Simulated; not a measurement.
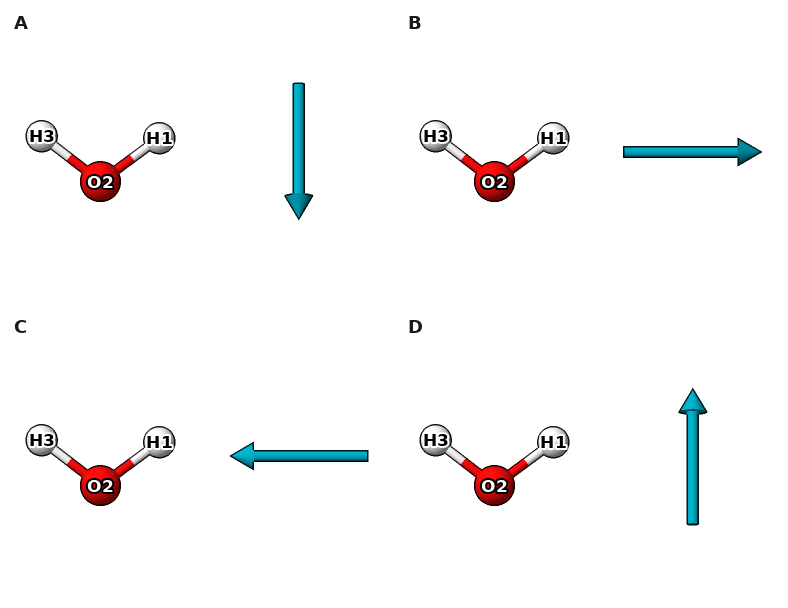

The same molecule four times, each with an arrow. Computed geometry: PBE0-D4/def2-TZVP optimisation. Properties computed with RKS PBE0-D4/def2-TZVP.

Question: Which arrow points along the dipole moment, from the negative to the positive end?

Answer: D. The dipole moment is 2.07 D; it points from the side of O2 to the side of H1, H3 (the outermost atoms at the two ends).

The PBE0-D4/def2-TZVP relaxation behind this (3 atoms in its input) took 0.6 s on 4 threads of AMD EPYC 7R13. The host was shared with other jobs. The program was a development build.
